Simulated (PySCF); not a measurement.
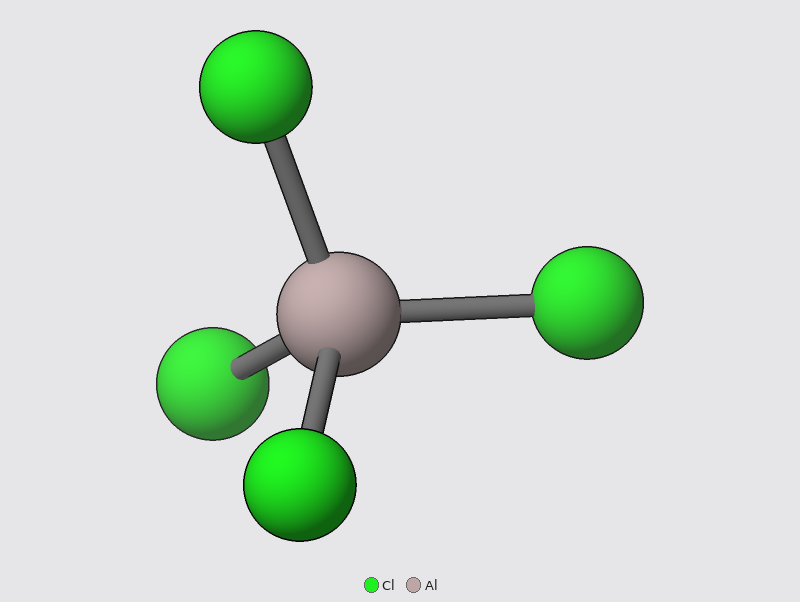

Rendered structure (ball-and-stick style). Every bond is drawn as one stick, whatever its order.

State: charge −1, singlet. The geometry was computed by an optimisation with PBE0-D3(BJ)/def2-SVP. No frequency run is at hand to confirm it as a minimum.

Description:

The species is AlCl4(-). SMILES: `[Cl][Al-]([Cl])([Cl])[Cl]`. Coordination: 1 Al tetrahedral.

The parts below concern this one geometry. Atoms keep their numbers from picture to picture.

## Levels of theory compared

No frequency run is at hand to confirm it as a minimum. Program: PySCF 2.14.0.

Tabulate HOMO energy (eV) at these levels: PBE0/pcSseg-1 in tetrahydrofuran (IEF-PCM); PBE0/pcSseg-1 in water (IEF-PCM); ωB97X-D/def2-SVPD; ωB97X-D/def2-SVPD in tetrahydrofuran (IEF-PCM); ωB97X-D/def2-SVPD in water (IEF-PCM).

| level | HOMO energy (eV) |
| --- | --- |
| PBE0/pcSseg-1 in tetrahydrofuran (IEF-PCM) | −7.95 |
| PBE0/pcSseg-1 in water (IEF-PCM) | −8.45 |
| ωB97X-D/def2-SVPD | −6.40 |
| ωB97X-D/def2-SVPD in tetrahydrofuran (IEF-PCM) | −9.88 |
| ωB97X-D/def2-SVPD in water (IEF-PCM) | −10.37 |

## Charges

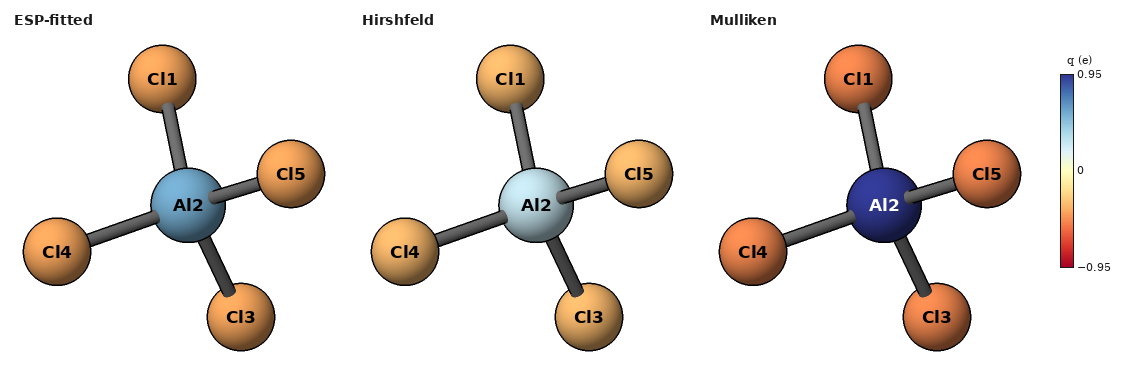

Atomic charges of one calculation by 3 schemes, on one colour scale. No frequency run is at hand to confirm it as a minimum. Method: PBE0/pcSseg-1 in tetrahydrofuran (IEF-PCM) (PySCF 2.14.0).

**Which scheme gives the most polar picture (largest mean size of the charges)?**

The Mulliken charges are the largest in size here, and the Hirshfeld charges the smallest.

List the charges (e), one line for each set of equivalent atoms.

| atom | ESP-fitted | Hirshfeld | Mulliken |
| --- | --- | --- | --- |
| Cl1, Cl3, Cl4… | −0.39 | −0.32 | −0.48 |
| Al2 | 0.56 | 0.28 | 0.93 |

## Quadrupole coupling

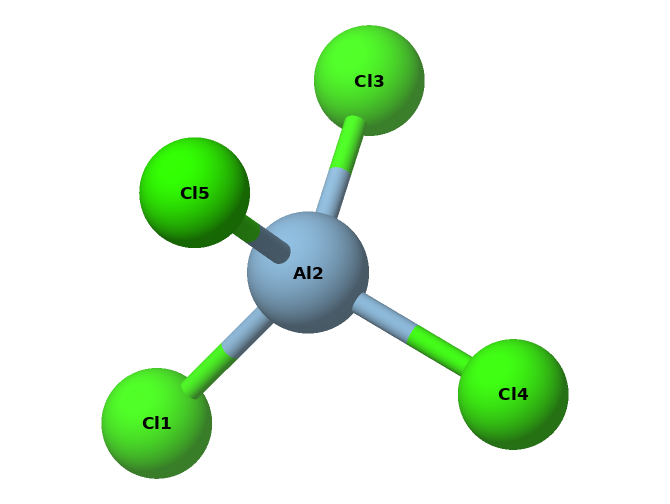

No frequency run is at hand to confirm it as a minimum. Electric field gradients from the ground-state density, PBE0/pcSseg-1 in tetrahydrofuran (IEF-PCM) (PySCF 2.14.0), non-relativistic apart from any core potentials.

Give the largest field-gradient component, the quadrupole coupling constant and the asymmetry for 35Cl at Cl1 (Q = −81.7 mb).

```
atom  V_zz (a.u.)  e²qQ/h (MHz)     η
 Cl1        1.403         −26.9  0.01
```

Mulliken values depend strongly on the basis set and can even reverse the polarity of a bond.

Wall time of the runs with 5 atoms in the input: PBE0/pcSseg-1 NMR shielding (2 runs), 19 to 23 s each; TDDFT wB97X-D/def2-SVPD (3 runs), 24 to 30 s each; PBE0-D3(BJ)/def2-SVP geometry optimisation, 62 s. They ran on one thread (processor not recorded). Each time covers all that its run computed.
